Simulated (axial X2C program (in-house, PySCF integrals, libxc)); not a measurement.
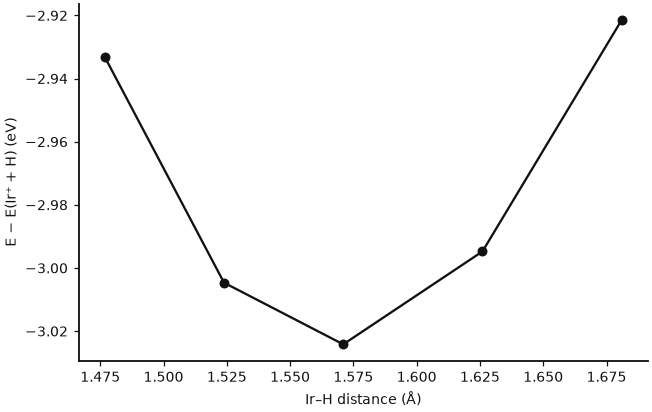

**Figure 1.** Energy at 5 bond lengths, for one set of occupations held fixed; the line joins the points. A polynomial of degree 3 through 5 points gives rₑ = 1.568 Å, ωₑ = 2270 cm⁻¹ and Bₑ = 6.841 cm⁻¹. The minimum lies 3.02 eV below Ir⁺ + H, each computed as one determinant at the same level.

## Run report: IrH⁺, relativistic diatomic calculation

IrH⁺, single determinant with M_S = 3/2 and |Λ| = 3 (not the lowest found). Computed at this level: PBE0, spin-free X2C-1e, Ir dyall-cv3z, H dyall-v3z (cores contracted) (axial X2C program (in-house, PySCF integrals, libxc)).

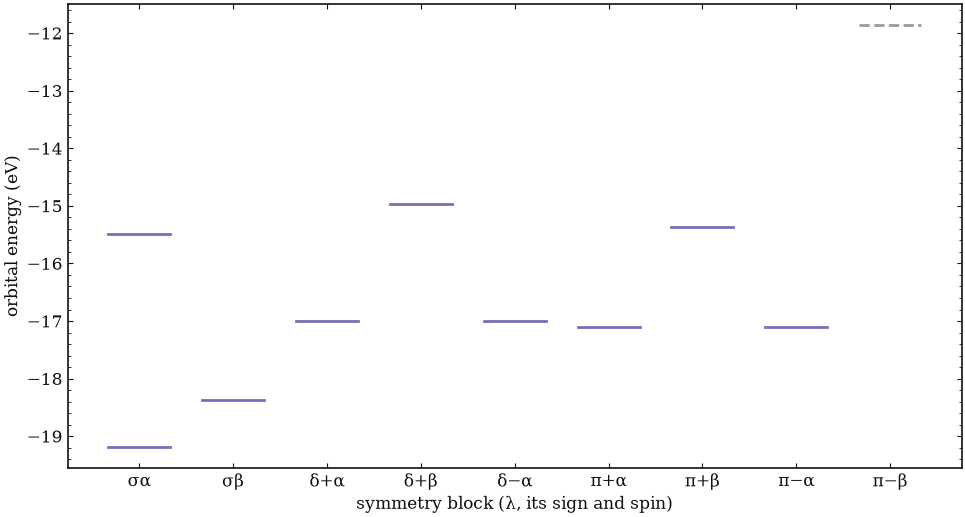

**Figure 2.** Orbital energies near the frontier at 1.57 Å, filled (solid) and empty (dashed); a label such as π−α means λ = −1 and α spin. The highest filled orbital (δ+β; 100 % Ir d) lies at −14.97 eV, the lowest empty one (π−β; 96 % Ir d, 3 % H p) at −11.85 eV.

These pictures come from the run below.

### Input
```
{"zs": [77, 1], "q": 1, "bas": ["dyall-cv3z", "dyall-v3z"], "levels": ["PBE0", "HF", "PW91"], "cc": true, "r0": 1.54, "thr": -2.0, "nmax": 90, "npts": 10, "nst": 2, "ntry": 6}
```

The line is the task of a batch: nuclear charges, charge, bases, the levels to run, a first guess of the distance and further settings. This report covers PBE0 without spin-orbit coupling. The log is that of the reference distance 1.571 Å.

The run was one of a batch that the task file lists, launched with:
```bash
python <driver script> task.json out
```

### Log
```
spin-free X2C-1e  PBE0
basis functions 195  fitting functions 976  grid points 5071
iter        total energy     max residual
   1     -17828.347551810     5.59e+00
   2     -17829.761519264     2.64e-02
   3     -17829.749740166     5.12e-02
   4     -17829.773147233     5.01e-03
   5     -17829.773543814     5.18e-04
   6     -17829.773546204     5.36e-04
   7     -17829.773550998     9.02e-05
   8     -17829.773551566     4.82e-05
   9     -17829.773551758     1.04e-05
  10     -17829.773551761     1.90e-06
  11     -17829.773551761     7.35e-07
converged
one-electron -24476.62093349  Coulomb 6973.84513909  exact exchange -86.89803362  xc functional -266.03648074  nuclear repulsion 25.93675700
```

### The points of the curve

| R (Å) | E (hartree) | dipole (D; origin at the first atom, positive when the second is positive) | highest filled (eV) | lowest empty (eV) |
| --- | --- | --- | --- | --- |
| 1.477 | −17829.770201 | −0.65 | −15.01 | −11.94 |
| 1.524 | −17829.772834 | −0.62 | −14.99 | −11.90 |
| 1.571 | −17829.773552 | −0.59 | −14.97 | −11.85 |
| 1.626 | −17829.772470 | −0.54 | −14.95 | −11.80 |
| 1.681 | −17829.769776 | −0.48 | −14.93 | −11.76 |

### Summary

```
                    quantity                      value
                     outcome                  converged
              bond length rₑ                    1.568 Å
                          ωₑ                  2270 cm⁻¹
       energy at the minimum       −17829.77355 hartree
   depth below the fragments                    3.02 eV
largest ⟨S²⟩ along the curve                       3.76
                    hardware  1 CPU thread, shared host
                   wall time                      3.4 s
```

### Remarks

Caveats: 5 of the 10 points asked for were kept.
